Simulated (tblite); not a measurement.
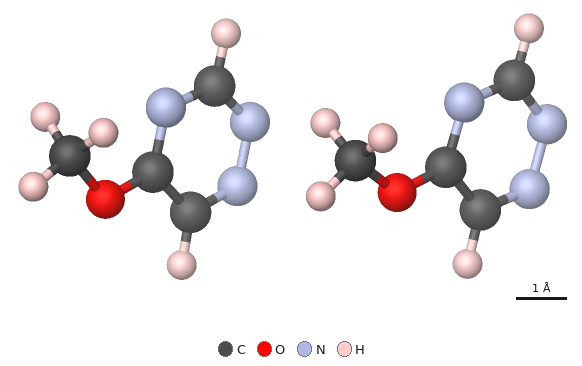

Two geometries of C₄H₅N₃O, drawn at one scale. One is the start of a relaxation, the other its converged end. A ball-and-stick model, seen from a free direction.

Level of theory: GFN2-xTB geometry optimisation, gas phase in tblite. 

Which geometry has the lower energy?

Answer. The left one is the relaxed one. The largest move after the best rigid fit is that of an H atom, 0.34 Å. Largest moves by element: H 0.34 Å, C 0.24 Å, N 0.21 Å, O 0.14 Å. Near-neighbour distances that change, for instance: C–N 1.371 → 1.310 Å, C–N 1.348 → 1.307 Å, N–N 1.350 → 1.313 Å, C–H 1.115 → 1.079 Å. Among the angles between lasting bonds that change: C–O–C 129.8° → 116.5°, N–C–N 119.6° → 126.3°, C–N–C 121.8° → 115.3°. Over 30 geometry steps the energy falls by 0.626 eV.

Run time: the GFN2-xTB geometry optimisation behind this (13 atoms in its input) took 0.31 s of wall time on one thread of Intel Xeon Platinum 8488C, with a peak memory of 0.18 GiB. The host was shared, so the time is rough.
